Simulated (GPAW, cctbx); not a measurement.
# How the k-point mesh changes the density of Be₂B

Be₂B in the cubic space group Fm3̄m, with a = 4.582 Å. Three structure factors of the conventional cell, by PBE in GPAW, with meshes from 3 × 3 × 3 to 9 × 9 × 9 at a cutoff of 550 eV. The geometry is the one relaxed with PBE.

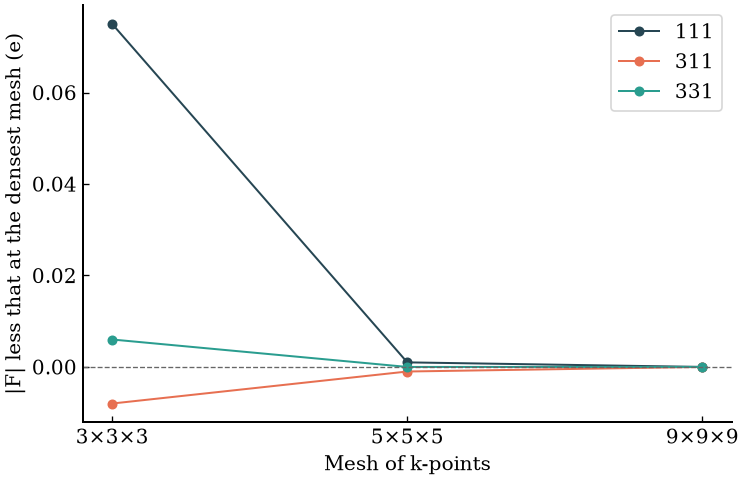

At 3 × 3 × 3 the worst of the three is off by 0.075 e from the last run. From 5 × 5 × 5 on, all three stay within 0.005 e of it. Bonding changes these structure factors by 1.05, 0.21 and 0.09 e.

Values given without a source come from calculations.

Measured cost of the runs behind these results (Be2B), all on 1 thread of Intel Xeon at 2.80GHz (Skylake/Cascade Lake), shared host:

| program | run | level | atoms | k-mesh | cutoff | runs | wall time |
| --- | --- | --- | --- | --- | --- | --- | --- |
| GPAW | SCF and density | PBE | 3 | 9×9×9 | 550 eV | 1 | 17 s |
| cctbx | structure factors | – | – | – | – | 3 | 0.5 to 0.67 s each |
| GPAW | SCF and density | PBE | 3 | 3×3×3 | 550 eV | 1 | 8.8 s |
| GPAW | SCF and density | PBE | 3 | 5×5×5 | 550 eV | 1 | 9.7 s |

Each time is that of one step. Some steps read the files of earlier runs, which need not all be listed here.
